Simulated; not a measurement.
**C2H10Si2: density, localisation and related maps**

Input file:

```
crystal:
  periodic: [false, false, false]
  atoms:
    - { symbol: Si, position_ang: [-1.235299, 0.134503, 0.439485] }
    - { symbol: Si, position_ang: [1.611795, -0.122566, 2.316655] }
    - { symbol: H, position_ang: [0.764703, -0.96248, 3.216953] }
    - { symbol: H, position_ang: [3.063421, -0.459849, 2.540892] }
    - { symbol: H, position_ang: [1.399523, 1.335312, 2.596171] }
    - { symbol: H, position_ang: [1.322489, -0.415721, 0.897544] }
    - { symbol: C, position_ang: [-0.92789, 1.518494, -0.866453] }
    - { symbol: H, position_ang: [-1.908117, 1.681174, -1.366085] }
    - { symbol: H, position_ang: [-0.649152, 2.484191, -0.411431] }
    - { symbol: H, position_ang: [-0.204699, 1.266002, -1.66448] }
    - { symbol: C, position_ang: [-1.10511, -1.387854, -0.739118] }
    - { symbol: H, position_ang: [-1.126452, -2.353376, -0.206725] }
    - { symbol: H, position_ang: [-1.986564, -1.361832, -1.413991] }
    - { symbol: H, position_ang: [-0.215048, -1.356098, -1.395616] }
basis:
  gaussian: { orbitals: "6-31G*" }
hamiltonian:
  xc: pbe
relax:
  f_tol: 0.03
  max_steps: 50
output:
  orbitals: {}
```

Launched as:

```sh
dft run input.yaml --threads 2 --pin off --max-ram 3072MiB --backend cpu --events-out ev --progress --plain --runs-dir out
```

The fields are those of the relaxed geometry.

The calculation used RKS PBE/6-31G* in the program.

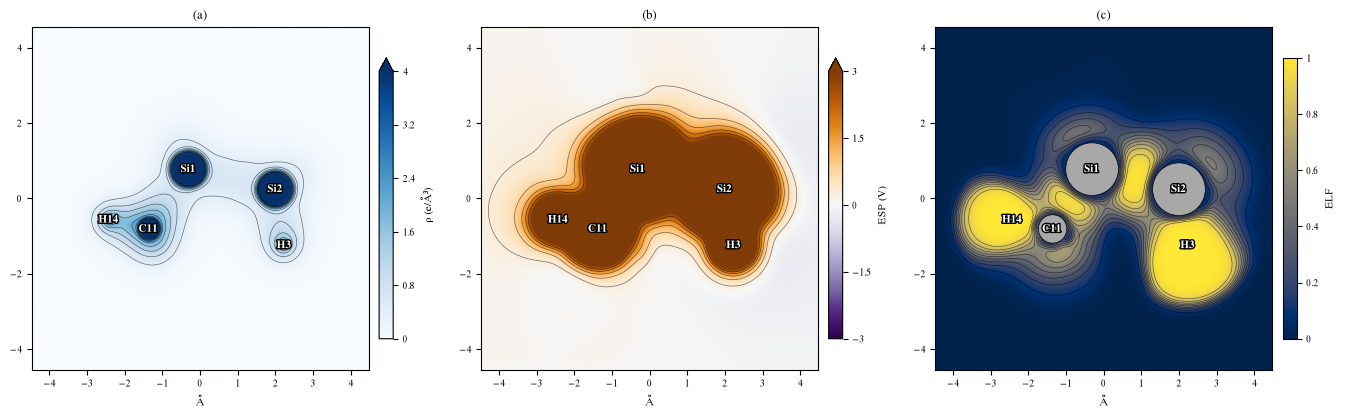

Figure 1. (a) total electron density; (b) electrostatic potential; (c) ELF on the plane of atoms Si1, C11 and H14. Grey discs cover the atomic cores in the ELF map.

Q: Interpret the plot.

A:
- The section cuts through Si, H and C sites.
- C–Si (1.90 Å): the density is about 0.9 e/Å³ at the midpoint; the ELF peaks at about 0.95 between the atoms: a shared electron pair.
- Si–Si (2.37 Å): ρ at the midpoint is about 0.6 e/Å³; the ELF peaks at about 1 between the atoms; a shared electron pair.
- C–H (1.10 Å): ρ at the midpoint is about 1.9 e/Å³; the ELF climbs to about 1 towards the hydrogen, as it does in any bond to H (a covalent bond by its length).
- Si–H (1.51 Å): ρ is about 0.75 e/Å³ halfway; the ELF climbs to about 1 towards the hydrogen.
- The potential has no marked negative region in this plane.

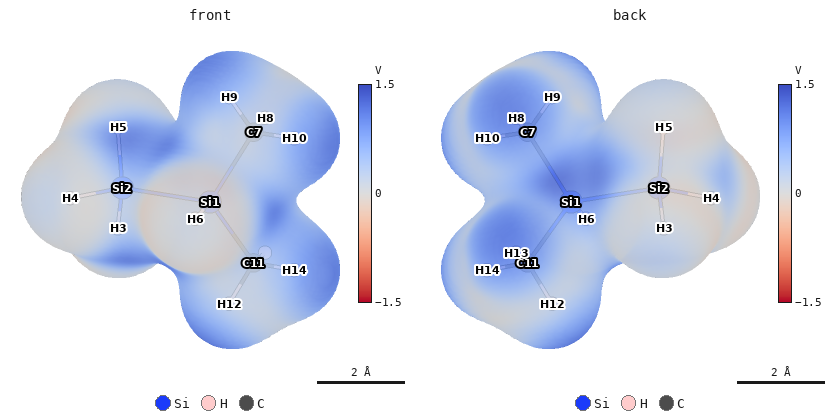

Figure 2. The molecular electrostatic potential painted on the density surface at 0.004 e/bohr³, seen from the front and from behind; red is negative and blue positive.

Q: Which sites attract a positive test charge, and which a negative one?

A: A positive charge is drawn to the negative regions and a negative charge to the positive ones. The most negative region (about −0.1 V) lies over H3, H4, H5 and H6, the most positive (about +1.1 V) over the H and Si atoms.

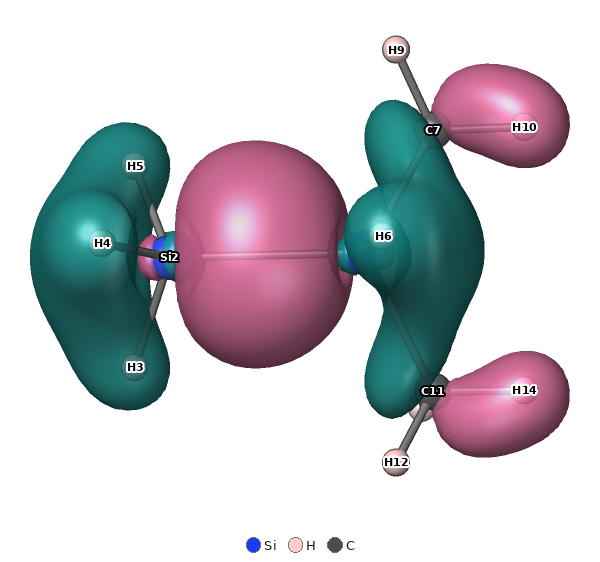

Figure 3. The HOMO at ±0.1 Å⁻³ᐟ² (teal and pink are the two phases), seen across its widest extent.

Q: What is the character of this orbital?

A: By Hirshfeld shares it lies mainly on Si2 (about 35 %) and Si1 (about 30 %). Its energy is −6.55 eV.

Time and hardware: the PBE/6-31G* relaxation behind this (14 atoms in its input) took 77 s of wall time on 2 threads of Intel Xeon at 2.5 GHz (Skylake/Cascade Lake), with a peak memory of 0.15 GiB. The host was shared, so the time is rough. The program was a development build.
